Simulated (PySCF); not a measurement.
## Electronic structure of C6H15OPSi in real space

Input file:

```
{"job": {"kind": "nmr", "xc": "PBE0", "basis": "pcSseg-1"}, "charge": 0, "multiplicity": 1}
C      2.505281     0.637802     1.625973
C      2.377106    -0.505911     0.685797
C      1.290236    -0.812794    -0.010243
P     -0.288842     0.086176     0.050916
O     -0.711772     0.603097     1.361322
C     -0.074645     1.431076    -1.203206
C     -1.312536     2.312770    -1.226842
C     -1.468308    -1.102604    -0.669821
Si    -1.720834    -2.526950     0.564209
H      2.819829     0.278682     2.605725
H      3.271278     1.327556     1.269108
H      1.561337     1.163850     1.723632
H      3.266488    -1.120728     0.579491
H      1.302374    -1.658110    -0.686396
H      0.139151     1.006597    -2.184995
H      0.796232     2.010412    -0.882426
H     -1.560793     2.613423    -0.210085
H     -2.163658     1.775478    -1.641544
H     -1.145967     3.206463    -1.825880
H     -2.408359    -0.569246    -0.815140
H     -1.110675    -1.443068    -1.639804
H     -2.319050    -2.030080     1.796447
H     -0.437205    -3.181104     0.835588
H     -2.618403    -3.483024    -0.094270
```

Launched as:

```sh
OMP_NUM_THREADS=1 python probes_run.py task.json out
```

Geometry: GFN2-xTB.

Theory: PySCF, PBE0/pcSseg-1, SCF density, gas phase, non-relativistic.

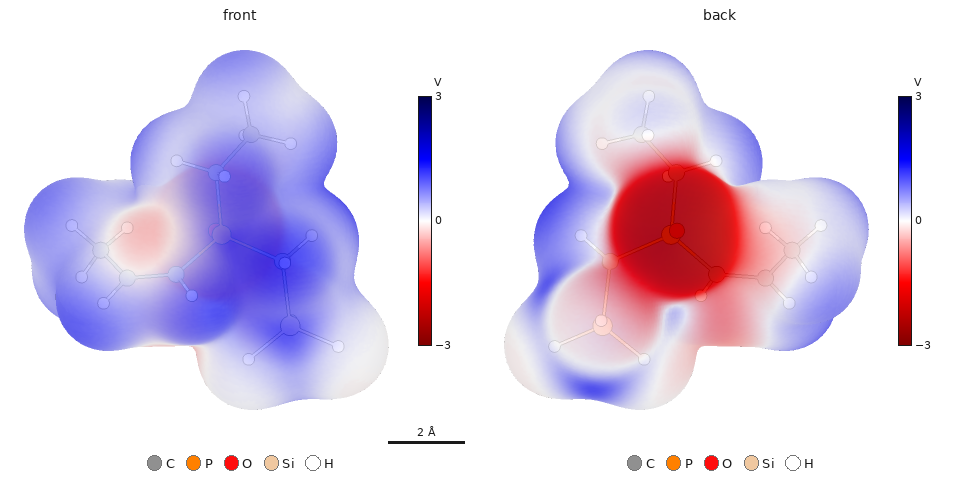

Figure 1. The molecular electrostatic potential painted on the density surface at 0.002 e/bohr³, seen from the front and from behind; red is negative and blue positive.

**Which sites attract a positive test charge, and which a negative one?**

A positive charge is drawn to the negative regions and a negative charge to the positive ones. The most negative region (about −2.3 V) lies over O5, the most positive (about +1.2 V) over H21. O5 is a likely acceptor of a hydrogen bond.

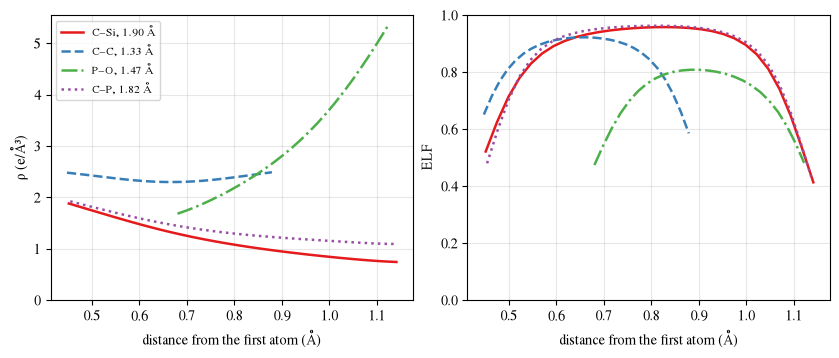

Figure 2. Electron density and electron localisation function along straight lines between neighbouring atoms. The curves leave out the atomic cores.

**Compare the contacts.**

C–Si (1.90 Å): ρ at the midpoint is about 0.89 e/Å³; the ELF peaks at about 0.95 between the atoms: localised, covalent bonding.
C–C (1.33 Å): ρ at the midpoint is about 2.3 e/Å³; the ELF peaks at about 0.90 between the atoms: a short, multiple covalent bond.
P–O (1.47 Å): the density is about 1.9 e/Å³ at the midpoint; the ELF peaks at about 0.80 between the atoms, as expected for a short, strongly polar bond.
C–P (1.82 Å): ρ at the midpoint is about 1.2 e/Å³; the ELF peaks at about 0.95 between the atoms (a shared electron pair).

Cost: the PBE0/pcSseg-1 NMR shielding run behind this (24 atoms in its input) took 3.2 min of wall time on one thread (processor not recorded).
